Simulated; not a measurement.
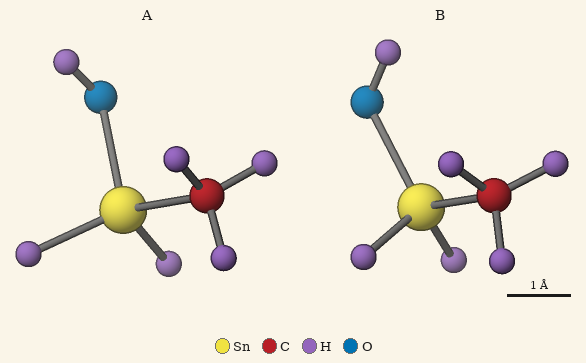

Two geometries of CH$_{6}$OSn, drawn at one scale. One is the start of a relaxation, the other its converged end. Style: ball-and-stick. Shown from a free direction.

The calculation used RKS B3LYP/def2-SVP. (no spin polarisation; force threshold 0.03 eV/Å; at most 50 steps)

**Which geometry has the lower energy?**

Structure A is the relaxed one. The run was meant to prepare an end point of a later path (reaction) calculation, from a guessed geometry; whether the relaxed structure still is that end point isn't judged here. An H atom moves most after the best rigid fit: 0.90 Å. Largest moves by element: H 0.90 Å, O 0.43 Å, Sn 0.18 Å, C 0.11 Å. Some distances before and after: C–Sn 2.142 → 2.169 Å, H–Sn 1.724 → 1.730 Å, H–Sn 1.711 → 1.717 Å. Bond angles that change, for instance: C–Sn–H 74.6° → 111.4°, Sn–C–H 122.6° → 109.5°, C–Sn–H 124.1° → 112.5°. Over 11 accepted moves (13 points after the start) the energy falls by 16.2 kcal/mol. Largest force component: 1.5 eV/Å at the start, 0.023 eV/Å at the end. The line search rejected the trial steps at points 7, 12 of the run, counted from 0. The forces were under the threshold at step 11 (counted from 0), but the run went on from there. The run took 32 s on 2 threads of Arm Neoverse V1, on a shared host, peak memory 0.17 GiB.
